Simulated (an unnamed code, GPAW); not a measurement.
# Geometry or basis: what sets the conductance of ethane-1,2-diamine between two Au chains, part 2 of 4

Wanted: T(E) of ethane-1,2-diamine between two Au chains at a relaxed geometry in two programs, beside the unrelaxed structure.

GPAW 26.7.0 and the unnamed code; unnamed-code plane waves; relaxation of the junction with the lead ends held; PAW set soft_1 (the session's first sound run).

So far. Step 2 (Relaxation): The relaxation lowered the energy of the cell by 1.29 eV.

### Step 3. Plane waves, PBE

A plane-wave run comes first: its basis does not favour the atoms, so it serves as the reference for the orbital bases.

This step: unnamed-code plane waves; Landauer transmission by layers, zero bias; PAW set soft_1 (unnamed code).

Contents of input.yaml:

```yaml
crystal:
  lattice:
    - [9.0599699127, 0.0, 0.0]
    - [0.0, 9.0, 0.0]
    - [0.0, 0.0, 35.9293290051]
  atoms:
    - { symbol: Au, position: [0.5, 0.5, 0.0361821397] }
    - { symbol: Au, position: [0.5, 0.5, 0.108546419] }
    - { symbol: Au, position: [0.5, 0.5, 0.1809106983] }
    - { symbol: Au, position: [0.5, 0.5, 0.2532749776] }
    - { symbol: Au, position: [0.6141374945, 0.5013256062, 0.3211130634] }
    - { symbol: Au, position: [0.5294297178, 0.489987769, 0.3889583118] }
    - { symbol: "N", position: [0.4512299284, 0.4758090905, 0.4483845675] }
    - { symbol: H, position: [0.3691123778, 0.5539779441, 0.4491364537] }
    - { symbol: H, position: [0.4000179495, 0.3743898623, 0.4488971308] }
    - { symbol: H, position: [0.6037528615, 0.6011164158, 0.4791421902] }
    - { symbol: H, position: [0.6363165542, 0.4074548241, 0.4789654598] }
    - { symbol: C, position: [0.5494603943, 0.4922331789, 0.4812842696] }
    - { symbol: C, position: [0.4683487525, 0.4778672918, 0.5189956545] }
    - { symbol: H, position: [0.3805695918, 0.5616576935, 0.5211417576] }
    - { symbol: H, position: [0.415170524, 0.3685190679, 0.5212470846] }
    - { symbol: H, position: [0.6486709493, 0.4186288857, 0.5514721422] }
    - { symbol: H, position: [0.6156405955, 0.5977735723, 0.5515865172] }
    - { symbol: "N", position: [0.5656850042, 0.4957747175, 0.5520172393] }
    - { symbol: Au, position: [0.4843066188, 0.4795434557, 0.6111053725] }
    - { symbol: Au, position: [0.3971526791, 0.4567202637, 0.6785837912] }
    - { symbol: Au, position: [0.5, 0.5, 0.7467250224] }
    - { symbol: Au, position: [0.5, 0.5, 0.8190893017] }
    - { symbol: Au, position: [0.5, 0.5, 0.891453581] }
    - { symbol: Au, position: [0.5, 0.5, 0.9638178603] }
kpoints:
  mp_grid: { grid: [1, 1, 2] }
hamiltonian:
  xc: pbe
  pseudopotentials: { kind: paw, paw: { folder: soft_1 } }
scf:
  occupations: { method: fermi_dirac, width: 0.1 }
output:
  transmission:
    leads: [[0, 1]]
    e_range: [-2, 2]
    de: 0.025
    kmesh: [1, 1]
    reduced_basis: true
  write_potential: true
  write_density: true
  volumetric_format: npy
```

Run with:

```sh
$ dft run input.yaml --threads 4 --pin off --max-ram 8192MiB --backend cpu --events-out ev --progress --plain --runs-dir out
```

Numbers of over 12 decimals in the logs are rounded to 6 here.

The log of the run:

```text
[...]
Crystal: 24 atoms, lattice volume = 2929.668 Å³
Basis set: ecut = 420 eV, 57221 PW (Γ)
Bands: 153, of which v1, the nominal top of the filled ones, is band 127 counted from 1 (126 counted from 0)
Symmetry: 1 space group operations
[...]
k-points: 2
[...]
SCF iter   1: F=—  HF=-159204.163315 eV  |F-HF|=—  |Δ(HF+E_count)|=         —  Δρ=2.72e-2  dr2=2.29e1  ethr=3.10e-3  ⟨swp⟩=7.5  Hψ=1330  notcnv=0  defer=11
[...]
SCF iter  12: F=-159197.313319 eV  HF=-159197.313319 eV  |F-HF|=4.43e-8  |Δ(HF+E_count)|=   4.37e-9  Δρ=1.04e-6  dr2=6.94e-8  ethr=3.94e-11  ⟨swp⟩=18.5  Hψ=1776  notcnv=0
SCF 1 converged in 12 iterations: F = -159197.313319 eV  dr2 = 6.94e-8
[...]
transmission: 46 of 276 steps passed
transmission: 92 of 276 steps passed
[...]
transmission: 276 of 276 steps passed
WARN: The output density's exchange-correlation potential varies sharply where the density is thin. Do not read a vacuum level from v_tot or v_xc, or from such a field of the output density. On a cell that repeats whose density bears no net charge and no dipole along the vacuum's axis use v_es (v_loc + v_h of the components); under efield.dipole_correction with no amplitude use v_es + v_field, which holds any externa [...]
SCF converged after 12 iterations
Free energy (F): -159197.313319 eV
[...]
Internal energy: -159196.946191 eV  (E = F + TS)
E sigma→0 (E₀):  -159197.129755 eV
Entropy (-TS):   -0.367127 eV (-15.297 meV/atom)
Fermi energy:    -3.551376 eV
[...]
--- Band table (eV) ---
  k-point 0: bands = [... 123 lower, -3.9589, -3.8204, -3.7755, -3.7540, -3.4680, -2.7727, -1.9168, -1.3594, ... 22 higher]
  k-point 1: bands = [... 123 lower, -3.9469, -3.8182, -3.7769, -3.7540, -3.4909, -2.7307, -1.9879, -1.3591, ... 22 higher]
--- Transmission ---
  basis      : 721 plane waves across, 46 finite elements along
  points     : 1, standing for a mesh of 1 x 1
  filling    : by the input's occupations and mesh, since the crystals that have channels conduct as metals do. If one of these is a semiconductor, that mesh has misplaced its level
  energies   : 161 from -2.000000 to 2.000000 eV about the Fermi level, 0.025000 eV apart; the leads are filled to 0.000000 eV, and channels, transmission and decay are at 0.000000 eV
  crystal 0  : Au1, at the sites [0, 1], period 2.6000 Å, over 20.80 Å; its Hamiltonian steps by up to 27.8 meV: too much for a lead, lay more layers or, if its atoms are ordered, name the step of that order
    offset         : up to 0.0000 Å between an atom of the period and one for which it stands
    filled         : 103.2 meV over the level at which it is neutral
    channels       : 1.000000e0 a spin
    conductance    : 9.7146e13 S/m² at 300 K; may be off by some 0.0 % by where its bands' edges are placed, 72.3 % from the distance to neutral
  junction   : crystal 0 to crystal 0, 0.70 to 34.03 Å
    transmission   : 3.907273e-3 a spin
    error estimate : 1.317651e-7 a spin from the reduction of the transverse basis, at the most 1.277547e-4 at -1.400000 eV
    conductance    : 3.7274e11 S/m² at 300 K (3.7319e11 on every other energy)
    error estimate : 0.1 % from the energy spacing and 0.0 % from band edges of the leads and from resonances (wavevectors taken as independent; lower de), 0.0 % from the reduction of the transverse basis, 2.3 % from the steps of its leads' Hamiltonians or their offsets (lay more layers), 9.9 % from the distance to neutral
    resistance     : 2.6726e0 Ω µm² beyond half of each lead's own
```

Wall time 2.4 min (4 threads of Arm Neoverse V1, shared host); peak memory 4.2 GiB; 7 min of CPU time.

This step gave:

- free energy: -159197.3133 eV
- lead level: 0 eV from the Fermi level
- transmission at the Fermi level (one spin): 0.003907
- open channels of the lead at the Fermi level (one spin): 1
- step of the potential along the lead: 27.8 meV
- offset of the lead: 0 Å
- filling of the lead less its bulk value, in size: 103.2 meV
- conductance: 0.003923 G₀

One spin. Transmission, zone mean against energy, zero at the Fermi level:

| energy (eV) | transmission, zone mean |
| --- | --- |
| -2.0000 | 0.0649 |
| -1.7500 | 0.0690 |
| -1.6750 | 0.0945 |
| -1.5000 | 0.0123 |
| -1.4000 | 0.159 |
| -1.2500 | 0.00467 |
| -1.0750 | 0.0970 |
| -1.0000 | 0.0385 |
| -0.7500 | 0.00821 |
| -0.5000 | 0.00510 |
| -0.2500 | 0.00516 |
| 0.0000 | 0.00391 |
| 0.2500 | 0.00390 |
| 0.5000 | 0.00457 |
| 0.7500 | 0.00601 |
| 1.0000 | 0.00863 |
| 1.2500 | 0.0132 |
| 1.5000 | 0.0204 |
| 1.7500 | 0.0280 |
| 1.8250 | 0.0288 |
| 2.0000 | 0.0213 |

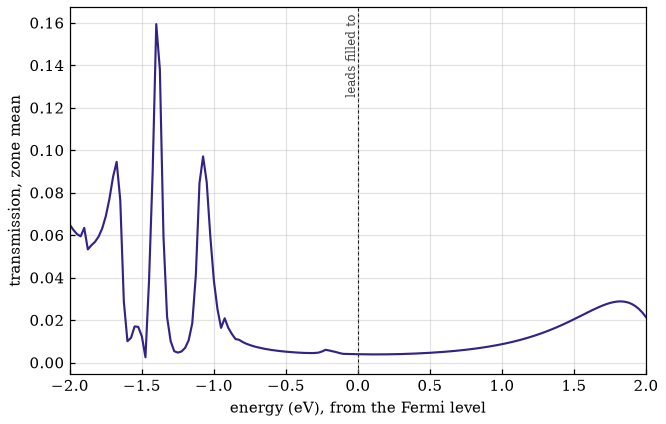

Transmission, zone mean, plotted against energy.

One spin. The open channels, zone mean by energy, zero at the Fermi level:

| energy (eV) | open channels, zone mean |
| --- | --- |
| -2.000 | 3 |
| -1.800 | 3 |
| -1.600 | 3 |
| -1.400 | 5 |
| -1.200 | 5 |
| -1.000 | 6 |
| -0.800 | 4 |
| -0.600 | 4 |
| -0.400 | 4 |
| -0.200 | 3 |
| 0.000 | 1 |
| 0.200 | 1 |
| 0.400 | 1 |
| 0.600 | 1 |
| 0.800 | 1 |
| 1.000 | 1 |
| 1.200 | 1 |
| 1.400 | 1 |
| 1.600 | 1 |
| 1.800 | 1 |
| 2.000 | 1 |

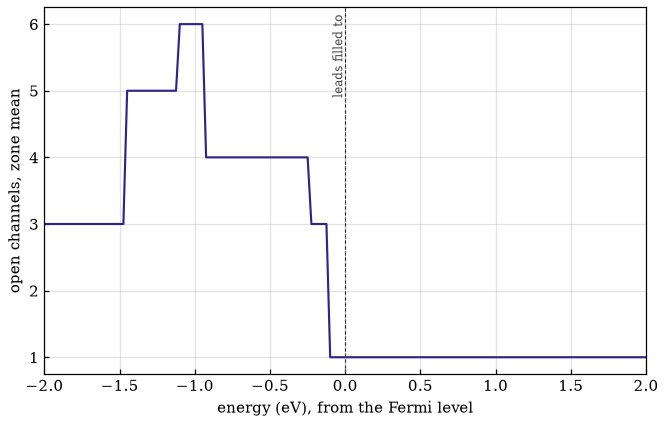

Open channels, zone mean against energy.

Crystal 0, spin -, k parallel (0, 0); distinct values, listed up to 1.5 1/Å. Table of Im kz of the slowest decaying states by energy, zero at the Fermi level:

| energy (eV) | decay 1 (Å⁻¹) | decay 2 (Å⁻¹) | decay 3 (Å⁻¹) | decay 4 (Å⁻¹) |
| --- | --- | --- | --- | --- |
| -2.0000 | 0.621 | 0.706 | 0.706 | 1.45 |
| -1.7500 | 0.531 | 0.538 | 0.539 | 1.43 |
| -1.5000 | 0.197 | 0.198 | 0.417 | 1.41 |
| -1.2500 | 0.249 | 1.38 | 1.38 | 1.38 |
| -1.0000 | 1.36 | 1.36 | 1.36 | 1.47 |
| -0.7500 | 0.409 | 1.33 | 1.34 | 1.34 |
| -0.5000 | 0.594 | 0.594 | 1.31 | 1.31 |
| -0.2500 | 0.708 | 0.708 | 1.28 | 1.29 |
| 0.0000 | 0.123 | 0.124 | 0.254 | 0.791 |
| 0.2500 | 0.211 | 0.211 | 0.361 | 0.856 |
| 0.5000 | 0.263 | 0.264 | 0.439 | 0.908 |
| 0.7500 | 0.300 | 0.300 | 0.501 | 0.951 |
| 1.0000 | 0.327 | 0.327 | 0.551 | 0.988 |
| 1.2500 | 0.346 | 0.346 | 0.592 | 1.02 |
| 1.5000 | 0.359 | 0.359 | 0.628 | 1.05 |
| 1.7500 | 0.367 | 0.367 | 0.658 | 1.05 |
| 2.0000 | 0.369 | 0.370 | 0.684 | 1.02 |

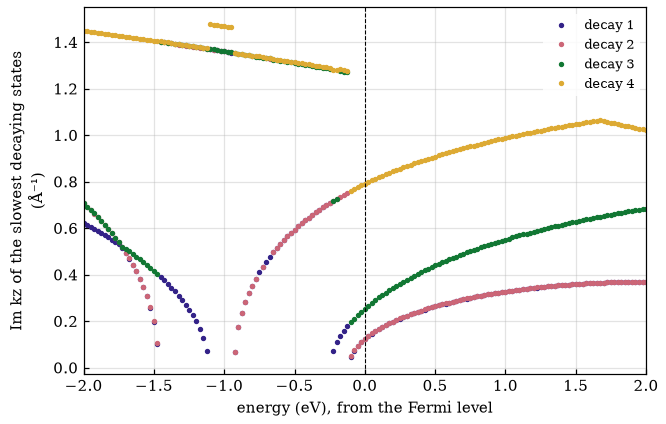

Im kz of the slowest decaying states against energy.

Crystal 0, spin -, k parallel (0, 0). Re kz of states that move upwards against energy, zero at the Fermi level:

| energy (eV) | channel 1 (Å⁻¹) | channel 2 (Å⁻¹) | channel 3 (Å⁻¹) | channel 4 (Å⁻¹) | channel 5 (Å⁻¹) | channel 6 (Å⁻¹) |
| --- | --- | --- | --- | --- | --- | --- |
| -2.0000 | -0.693 | -0.692 | 0.643 | - | - | - |
| -1.7500 | -0.613 | -0.613 | 0.678 | - | - | - |
| -1.5000 | -0.539 | -0.539 | 0.715 | - | - | - |
| -1.2500 | -0.468 | -0.467 | 0.538 | 0.539 | 0.757 | - |
| -1.0000 | -0.397 | -0.396 | 0.228 | 0.805 | 0.929 | 0.929 |
| -0.7500 | -0.323 | -0.323 | 0.408 | 0.868 | - | - |
| -0.5000 | -0.242 | -0.242 | 0.525 | 0.958 | - | - |
| -0.2500 | -0.138 | -0.137 | 0.610 | 1.17 | - | - |
| 0.0000 | 0.675 | - | - | - | - | - |
| 0.2500 | 0.724 | - | - | - | - | - |
| 0.5000 | 0.764 | - | - | - | - | - |
| 0.7500 | 0.799 | - | - | - | - | - |
| 1.0000 | 0.829 | - | - | - | - | - |
| 1.2500 | 0.857 | - | - | - | - | - |
| 1.5000 | 0.883 | - | - | - | - | - |
| 1.7500 | 0.908 | - | - | - | - | - |
| 2.0000 | 0.932 | - | - | - | - | - |

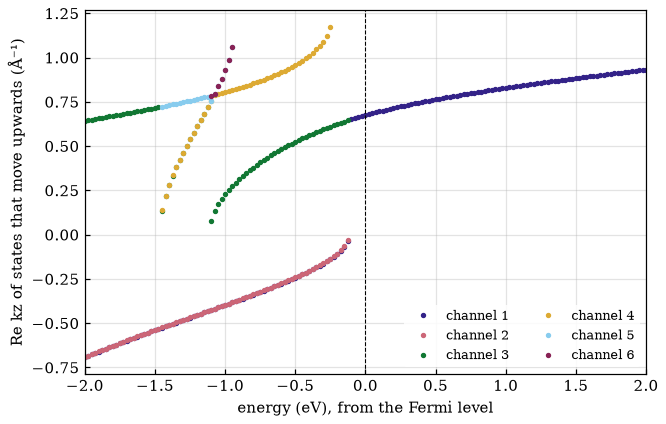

Re kz of states that move upwards against energy.

The electrostatic potential energy of an electron (with the applied field's), less the Fermi level, planar mean oscillates, so the rows of the table below give means over windows of 2.5 Å about each position, cut where the curve ends. Its first 14 maxima inside the range that stand out by 2 % of the span (Å: eV): 2.7: 6.04, 5.2: 5.99, 7.8: 5.89, 10.2: 5.40, 12.7: 4.97, 15.1: 3.79, 16.7: 2.36, 18.0: 2.56, 19.2: 2.36, 20.8: 3.77, 23.2: 4.95, 25.7: 5.40, 28.1: 5.89, 30.8: 5.99. Its first 14 minima: 1.3: 4.48, 3.8: 4.45, 6.5: 4.41, 9.2: 4.15, 11.5: 3.77, 14.0: 2.93, 16.1: 1.87, 17.3: 1.56, 18.6: 1.56, 19.8: 1.86, 21.9: 2.91, 24.4: 3.76, 26.8: 4.15, 29.4: 4.41.

The electrostatic potential energy of an electron (with the applied field's), less the Fermi level, planar mean by z; means over each step:

| z (Å) | electrostatic potential energy of an electron (with the applied field's), less the Fermi level, planar mean (eV) |
| --- | --- |
| 0.0 | 5.30 |
| 2.5 | 5.30 |
| 5.0 | 5.25 |
| 7.5 | 5.16 |
| 10.0 | 4.71 |
| 12.5 | 4.22 |
| 15.0 | 3.08 |
| 17.5 | 2.05 |
| 20.0 | 2.69 |
| 22.5 | 3.88 |
| 25.0 | 4.57 |
| 27.5 | 5.03 |
| 30.0 | 5.20 |
| 32.5 | 5.24 |
| 35.0 | 5.08 |

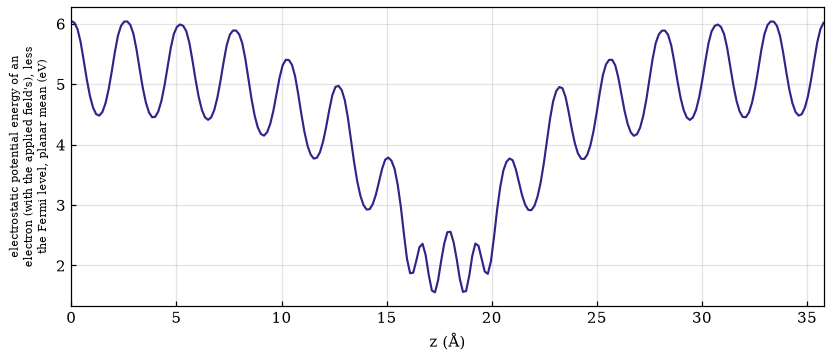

Electrostatic potential energy of an electron (with the applied field's), less the Fermi level, planar mean against z.

The valence density, planar mean oscillates, so the rows of the table below give means over windows of 2.51 Å about each position, cut where the curve ends. Its first 14 maxima inside the range that stand out by 2 % of the span (Å: e/Å³): 1.3: 0.211, 3.8: 0.210, 6.5: 0.212, 9.2: 0.209, 11.5: 0.213, 14.0: 0.209, 16.1: 0.0847, 17.2: 0.0692, 18.8: 0.0693, 19.8: 0.0848, 21.9: 0.209, 24.4: 0.213, 26.8: 0.209, 29.4: 0.212. Its first 14 minima: 2.7: 0.0153, 5.2: 0.0149, 7.8: 0.0156, 10.3: 0.0178, 12.7: 0.0202, 15.2: 0.0183, 16.7: 0.0542, 18.0: 0.0393, 19.2: 0.0536, 20.8: 0.0188, 23.2: 0.0206, 25.6: 0.0176, 28.1: 0.0156, 30.8: 0.0149.

Valence density, planar mean against z; means over each step:

| z (Å) | valence density, planar mean (e/Å³) |
| --- | --- |
| 1.25 | 0.0923 |
| 3.76 | 0.0923 |
| 6.27 | 0.0923 |
| 8.79 | 0.0925 |
| 11.29 | 0.0938 |
| 13.80 | 0.0940 |
| 16.31 | 0.0563 |
| 18.82 | 0.0597 |
| 21.33 | 0.0948 |
| 23.84 | 0.0957 |
| 26.35 | 0.0938 |
| 28.86 | 0.0913 |
| 31.37 | 0.0903 |
| 33.88 | 0.0896 |

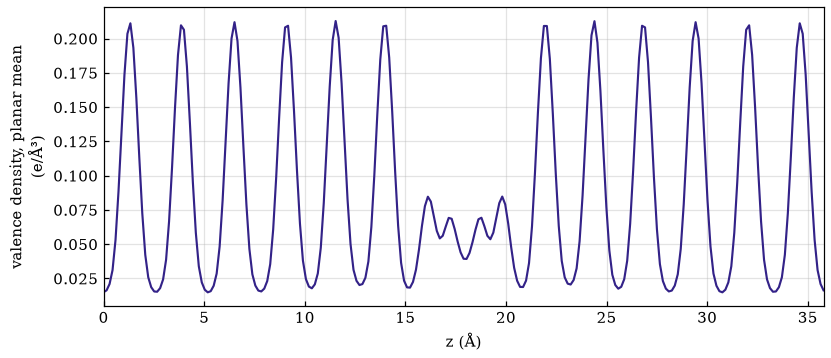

Valence density, planar mean, plotted against z.

The largest of the program's own error estimates on the conductance is 9.9 %. T at the Fermi level is 0.00391; the potential still steps by 27.8 meV from one lead period to the next, more than the program accepts for a lead, so the cell is too short for a firm reference, and the program's own error estimates apply.

[end of part 2 of 4]

[Logs are printed without paths, hosts, clocks, repeated set-up lines and the standing remarks that a program may print on its own settings, such as how far it seeks lower states.]

[Hosts, paths, dates, database ids (printed as entryN), source tags and the programs' standing remarks are cut or masked in the printed files.]
